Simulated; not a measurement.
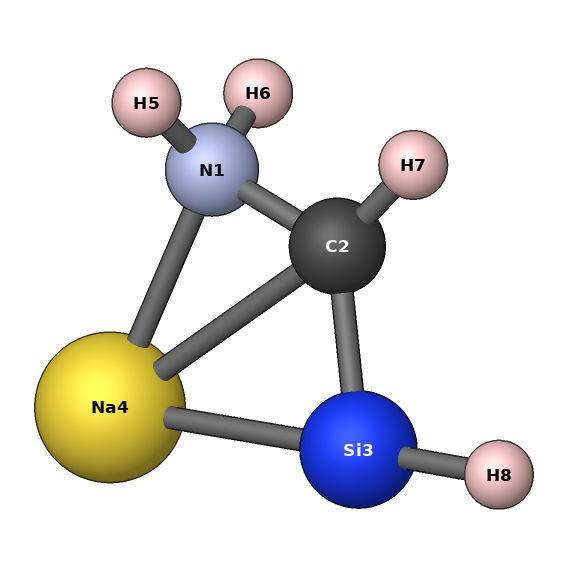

The questions are on Mulliken charges. Computed geometry: PBE0-D4/def2-TZVP optimisation. No frequency run is at hand to confirm it as a minimum. Properties computed with RKS PBE0-D4/def2-TZVP.

Give the Mulliken charges atom by atom.

```tsv
atom	value (e)
N1	−0.61
C2	−0.24
Si3	−0.24
Na4	0.55
H5	0.24
H6	0.24
H7	0.10
H8	−0.05
```

Mulliken values depend strongly on the basis set and can even reverse the polarity of a bond.

Run time: the PBE0-D4/def2-TZVP run behind this (8 atoms in its input) needed 23 s of wall time on 2 threads of Arm Neoverse V2. The host was shared, and the program was a development build.
